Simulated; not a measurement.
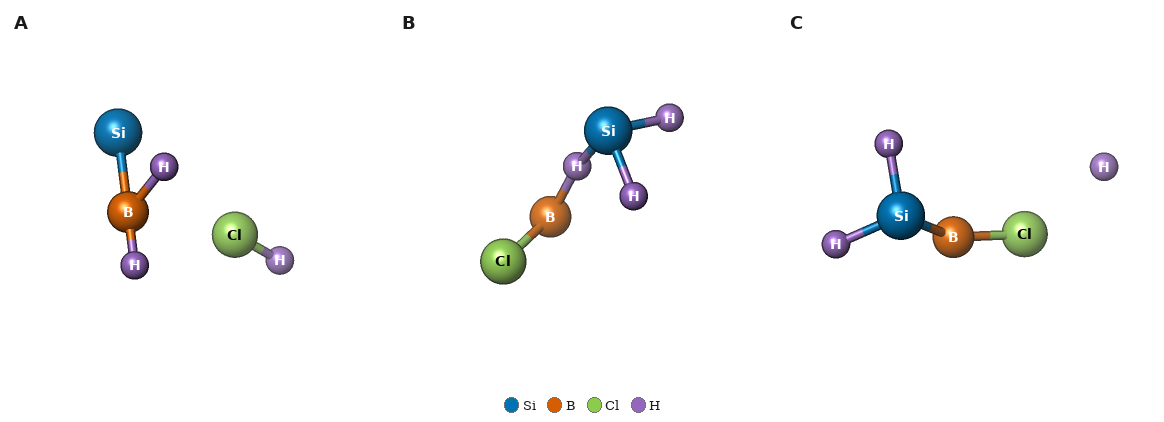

3 stationary structures of one formula. State: charge −1, singlet. Geometries: PBE-D4/def2-SVPD. Electronic energies: PBE-D4/def2-SVPD, without zero-point energy. No frequency run is at hand to confirm each as a minimum.

> Which is lowest in energy, and by how much?

A is lowest (C1); B lies 7.3 kcal/mol above it (C1), C lies 31.5 kcal/mol above it (C1).

Time and hardware: 3 timed runs behind this (inputs of 6 atoms) took 27 to 51 s of wall time each, on 2 threads of Arm Neoverse V2. The hosts were shared with other jobs. The program was a development build.
